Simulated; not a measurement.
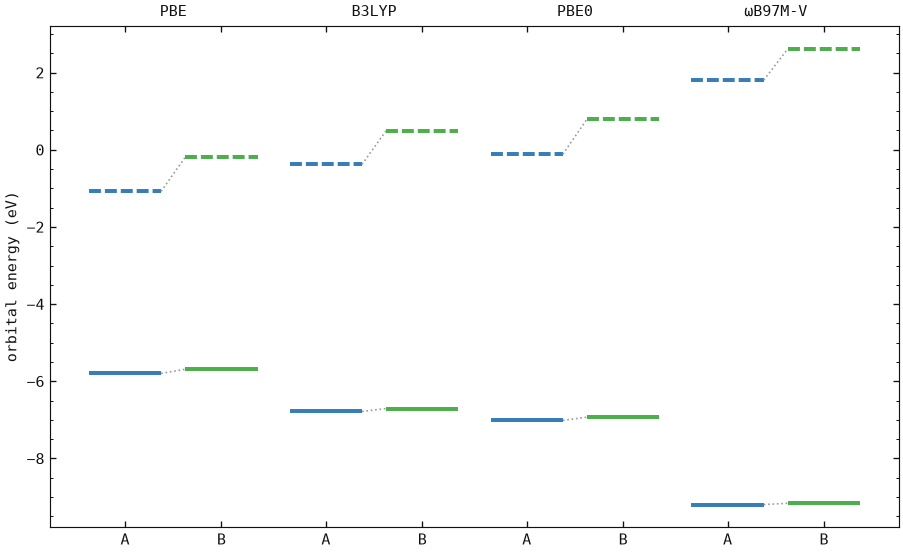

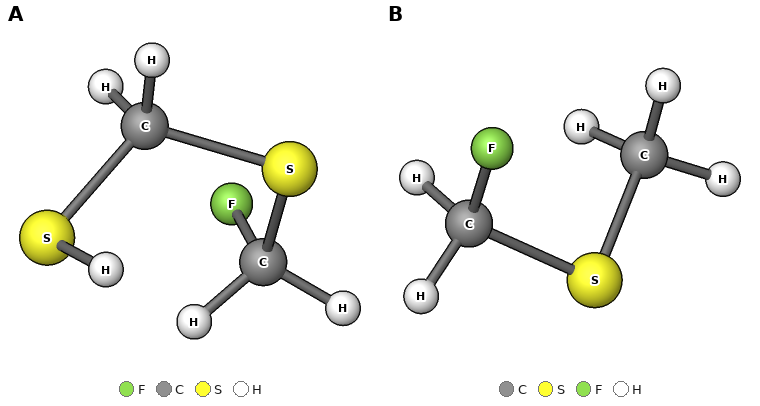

One change: A, C₂H₅FS₂ (SMILES FCSCS), becomes B, C₂H₅FS (SMILES CSCF). SH on C is replaced by H. HOMO (solid) and LUMO (dashed) computed in def2-TZVPP at PBE0-D4/def2-TZVP geometries, both minima by their frequencies, gas phase. Empty levels above zero depend strongly on the basis.

> What does the change do to HOMO and LUMO?

PBE: the HOMO rises by 0.11 eV, the LUMO rises by 0.89 eV, and the separation goes from 4.72 to 5.50 eV. B3LYP: the HOMO rises by 0.08 eV, the LUMO rises by 0.87 eV, and the separation goes from 6.40 to 7.20 eV. PBE0: the HOMO rises by 0.08 eV, the LUMO rises by 0.91 eV, and the separation goes from 6.90 to 7.73 eV. ωB97M-V: the HOMO rises by 0.03 eV, the LUMO rises by 0.81 eV, and the separation goes from 11.00 to 11.78 eV.

> Do the functionals agree on the effect?

They agree on the direction for both levels; the HOMO shift lies between 0.03 and 0.11 eV and the LUMO shift between 0.81 and 0.91 eV, while the separations themselves differ by up to 6.3 eV between functionals.

Caveats: one conformer of each flexible molecule.
